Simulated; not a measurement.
## Electronic structure of AlFGeH4 in real space

The calculation's input:

```
basis:
  gaussian: {orbitals: def2-TZVPD}
crystal:
  periodic: [false, false, false]
  atoms:
    - {symbol: Al, position_ang: [-1.842221, -0.052945, -1.438870]}
    - {symbol: F, position_ang: [-2.623997, -1.477654, -1.825337]}
    - {symbol: Ge, position_ang: [0.371350, -0.241634, -0.370964]}
    - {symbol: H, position_ang: [-2.622991, 1.274973, -1.807683]}
    - {symbol: H, position_ang: [0.289411, -1.008531, 0.964673]}
    - {symbol: H, position_ang: [1.367915, -1.001883, -1.269621]}
    - {symbol: H, position_ang: [0.977945, 1.144630, -0.073912]}
hamiltonian: {xc: pbe0}
output: {forces: true, orbitals: {seedname: orbitals}}
```

Command:

```sh
dft run input.yaml --threads 1 --pin off --max-ram 2610MiB --events-out events.jsonl --progress --plain --runs-dir runs
```

Geometry: PBE0-D3(BJ)/def2-SVP.

All numbers below come from an electronic-structure code, isolated molecule in a Gaussian basis; Kohn-Sham density functional theory, functional PBE0.

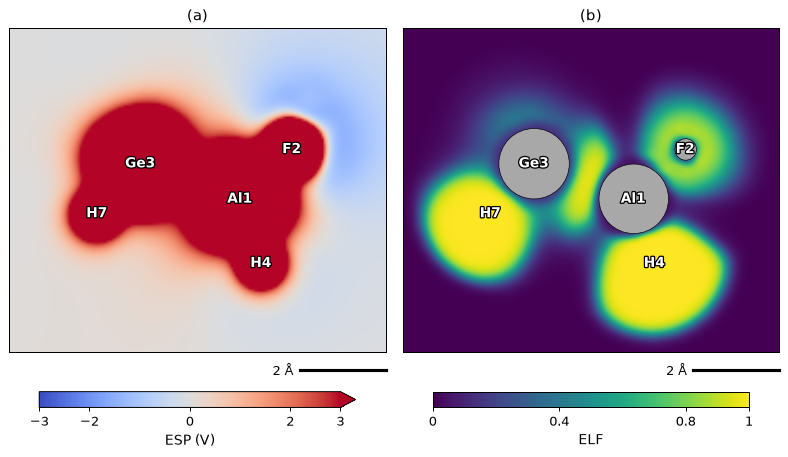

Figure 1. (a) electrostatic potential; (b) electron localisation function on the plane of atoms F2, Al1 and Ge3. Grey discs cover the atomic cores in the ELF map.

### Describe what can be read from this map.

- Atoms in the plane: Al, F, Ge and H.
- Al–F (1.67 Å): the ELF peaks at about 0.85 in the valence shell of F, 0.6 Å from its nucleus, and is about 0.40 at the midpoint.
- Al–Ge (2.46 Å): the ELF peaks at about 0.95 between the atoms; a covalent bond.
- Ge–H (1.54 Å): the ELF climbs to about 1 towards the hydrogen.
- Al–H (1.58 Å): the ELF climbs to about 1 towards the hydrogen.
- The ELF also peaks beside F2, away from the bonds: lone-pair regions.
- In this plane, outside the dense part of the molecule, the potential is most negative (−1.4 V) near F2.

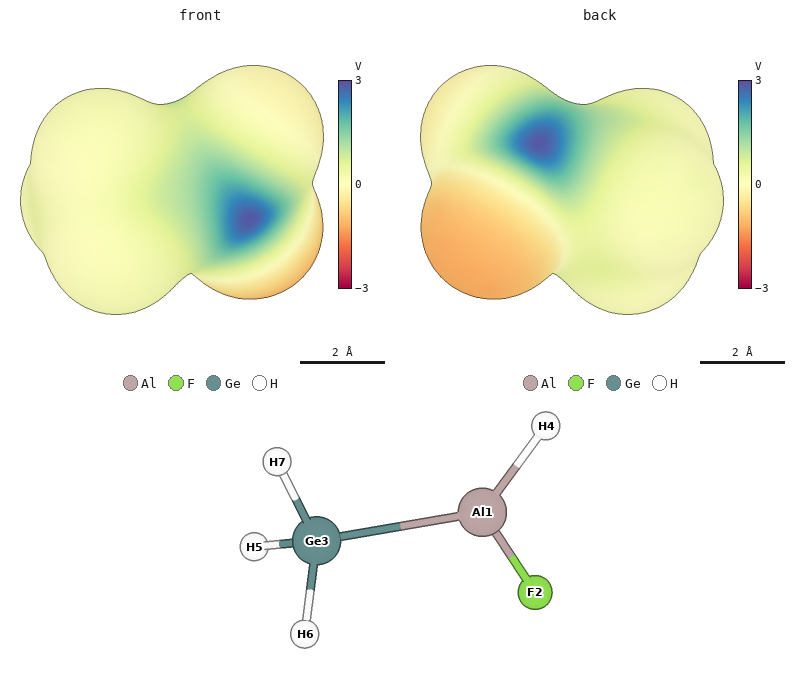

Figure 2. The molecular electrostatic potential painted on the density surface at 0.001 e/bohr³, seen from the front and from behind; red is negative and blue positive. The bare structure is drawn below in the same view.

### Where is the surface potential most negative and most positive?

The most negative region (about −1.2 V) lies over F2, the most positive (about +2.8 V) over Al1.

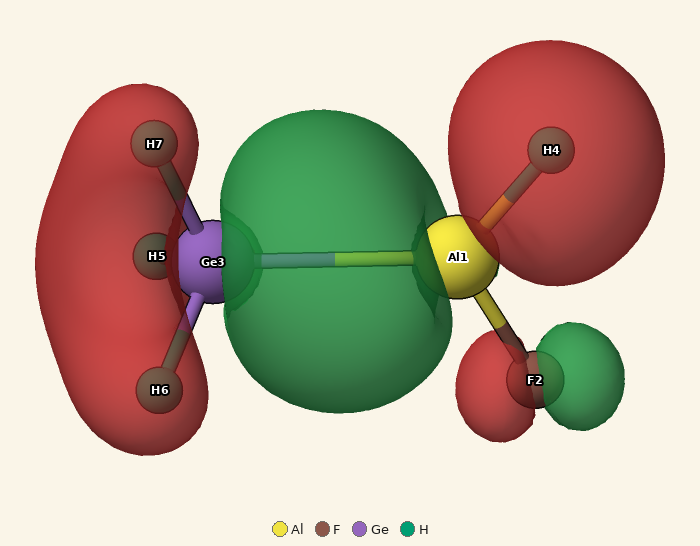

Figure 3. One frontier orbital at ±0.08 Å⁻³ᐟ² (green and red are the two phases), seen at a tilt.

### Which orbital is it: HOMO or LUMO?

The HOMO, at −7.90 eV. It lies mainly on Ge3 (about 40 %), Al1 (about 30 %) and H4 (about 15 %).

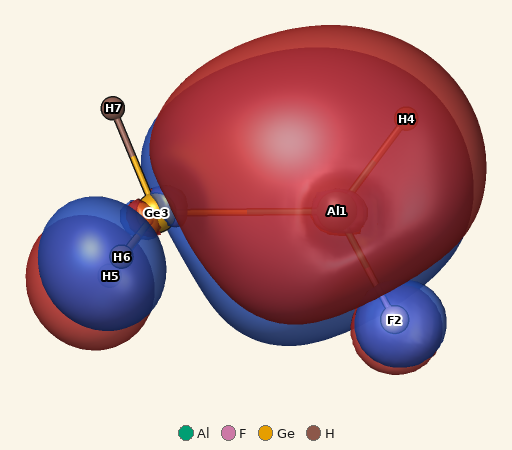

Figure 4. The LUMO at ±0.05 Å⁻³ᐟ² (blue and red are the two phases), seen across its widest extent.

### Describe this orbital and give its energy.

By Hirshfeld shares it lies mainly on Al1 (about 70 %) and Ge3 (about 15 %). Its energy is −1.82 eV.

Time and hardware: the run behind this (7 atoms in its input) needed 4.2 s (wall time) on one thread of Intel Xeon 6975P-C (Granite Rapids). The host was shared, so the time is rough. The program was a development build.
